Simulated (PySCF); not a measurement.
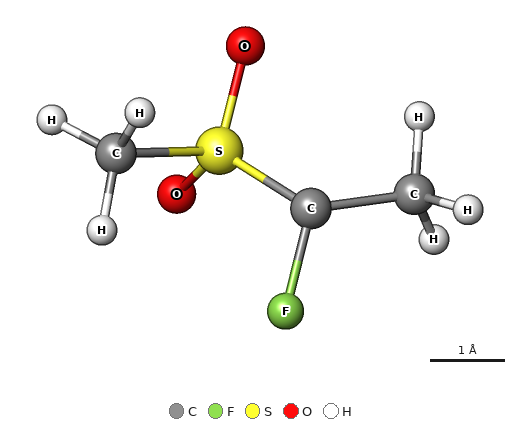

The structure (ball-and-stick view, seen at a tilt). Bond lengths as drawn: C–C 1.50 Å, C–F 1.44 Å, C–H 1.08 to 1.10 Å, C–S 1.75 to 1.85 Å and O–S 1.46 to 1.47 Å.

**NMR shielding calculation of C3H6FO2S (charge −1)**

C3H6FO2S, charge −1, computed with GIAO PBE/pcSseg-1 NMR shielding, non-relativistic, IEF-PCM tetrahydrofuran (PySCF 2.14.0).

The geometry comes from this level: GFN2-xTB, coordinate held. Figures and captions count atoms from 1; the log counts them from 0 in places.

Input
```
{"job": {"kind": "nmr", "xc": "PBE", "basis": "pcSseg-1", "solvent": "tetrahydrofuran", "every": 1, "pop": false}, "charge": -1, "multiplicity": 1}
C      2.029818    -0.466845     0.075413
C      0.804524     0.387625    -0.099804
F      0.697406     1.397682     0.914416
S     -0.698201    -0.513309    -0.134806
C     -1.812239     0.772288    -0.851709
O     -1.410317    -0.959661     1.076125
O     -0.583359    -1.534843    -1.177885
H      1.891779    -1.319426    -0.584794
H      2.918919     0.086075    -0.238167
H      2.205803    -0.837936     1.097449
H     -1.409197     1.032307    -1.820409
H     -2.808354     0.356002    -0.932473
H     -1.798824     1.621706    -0.181909
```

The first line tells a small driver script what to run in PySCF; the rest is the geometry in Å.

Machine: 1 CPU thread, shared host.

Launch command:
```bash
OMP_NUM_THREADS=1 python <driver script> task.json out
```

Log
```
coarse grid: 11864 points
cycle   1  E = -765.3697975620  dE =  1.165e+00  |g| = 1.366e+00  |ddm| = 3.486e+00
cycle   2  E = -764.0855544630  dE =  1.284e+00  |g| = 2.904e+00  |ddm| = 3.928e+00
cycle   3  E = -765.6487965194  dE = -1.563e+00  |g| = 4.799e-01  |ddm| = 3.255e+00
cycle   4  E = -765.7010785478  dE = -5.228e-02  |g| = 1.589e-01  |ddm| = 7.020e-01
cycle   5  E = -765.7050956531  dE = -4.017e-03  |g| = 9.030e-02  |ddm| = 2.351e-01
cycle   6  E = -765.7067341590  dE = -1.639e-03  |g| = 2.694e-02  |ddm| = 1.067e-01
cycle   7  E = -765.7068517589  dE = -1.176e-04  |g| = 9.450e-03  |ddm| = 2.775e-02
cycle   8  E = -765.7068709580  dE = -1.920e-05  |g| = 1.946e-03  |ddm| = 1.163e-02
cycle   9  E = -765.7068716920  dE = -7.341e-07  |g| = 6.773e-04  |ddm| = 2.520e-03
final grid: 111624 points
cycle  10  E = -765.8020813635  dE =  1.087e-05  |g| = 2.153e-02  |ddm| = 3.754e-02
cycle  11  E = -765.8016806782  dE =  4.007e-04  |g| = 4.867e-02  |ddm| = 6.259e-02
cycle  12  E = -765.8021729904  dE = -4.923e-04  |g| = 5.356e-03  |ddm| = 4.673e-02
cycle  13  E = -765.8021785481  dE = -5.558e-06  |g| = 8.211e-04  |ddm| = 4.516e-03
cycle  14  E = -765.8021786131  dE = -6.497e-08  |g| = 5.818e-04  |ddm| = 1.054e-03
cycle  15  E = -765.8021786759  dE = -6.279e-08  |g| = 8.054e-05  |ddm| = 5.196e-04
cycle  16  E = -765.8021786769  dE = -9.554e-10  |g| = 3.826e-05  |ddm| = 9.276e-05
cycle  17  E = -765.8021786771  dE = -2.592e-10  |g| = 6.654e-06  |ddm| = 3.068e-05
```

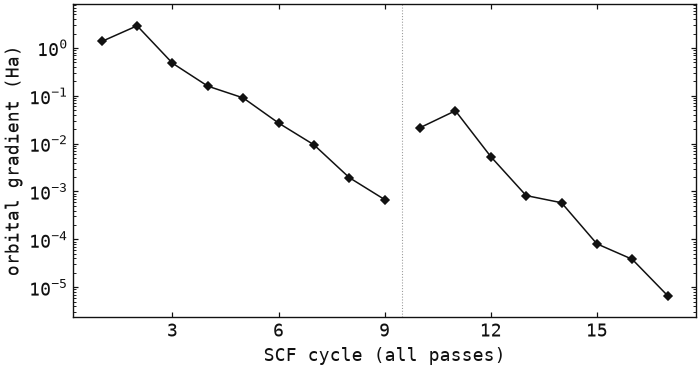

Convergence of the self-consistent field: orbital gradient against the SCF cycle. The dotted line marks the change from a coarse to the final integration grid. The first 9 cycles use a coarse grid, the final grid takes over at cycle 10, and the field converges after 17 cycles in all.

```
converged SCF energy = -765.8021786771

GIAO shielding tensors (ppm)
atom      isotropic    diamagn.    paramagn.     s11        s22        s33       span
  0 C      164.276     248.307     -84.031    148.437    162.809    181.583     33.146
  1 C       38.605     257.183    -218.578    -37.701     48.834    104.682    142.384
  2 F      399.692     477.826     -78.134    335.909    373.182    489.984    154.076
  3 S      148.558    1051.246    -902.688     43.821    196.283    205.568    161.747
  4 C      127.022     254.746    -127.724     78.963    120.838    181.264    102.301
  5 O      110.388     405.014    -294.626     69.263     97.710    164.190     94.927
  6 O      162.114     402.777    -240.663    101.381    146.136    238.826    137.445
  7 H       28.894      30.628      -1.733     24.359     29.992     32.331      7.972
  8 H       29.513      29.313       0.200     24.920     28.123     35.495     10.574
  9 H       29.146      29.390      -0.244     23.802     27.923     35.714     11.912
 10 H       29.371      31.061      -1.691     26.482     27.890     33.740      7.258
 11 H       29.356      29.624      -0.268     26.414     27.959     33.695      7.281
 12 H       28.282      31.507      -3.225     25.643     27.727     31.476      5.833
```

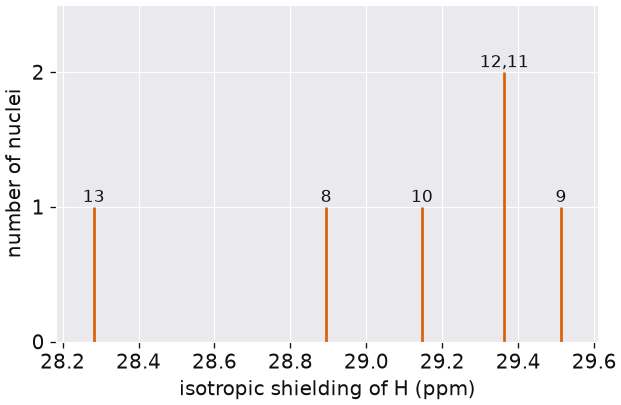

Isotropic shieldings of the hydrogen nuclei in this fixed geometry, labelled by atom number; shielding grows to the right, so chemical shift grows to the left. The least shielded is H13 (28.3 ppm), the most shielded H9 (29.5 ppm).

Summary

```tsv
quantity	value
outcome	converged
total energy	−765.802179 hartree
HOMO	−2.64 eV
LUMO	1.48 eV
isotropic shielding, C	38.6 to 164.3 ppm
isotropic shielding, F	399.7 ppm
isotropic shielding, S	148.6 ppm
isotropic shielding, O	110.4 to 162.1 ppm
isotropic shielding, H	28.3 to 29.5 ppm
wall time	14 s
peak memory	0.67 GiB
```

Hardware used: one thread of Arm Neoverse V1. The machine was shared with other jobs.
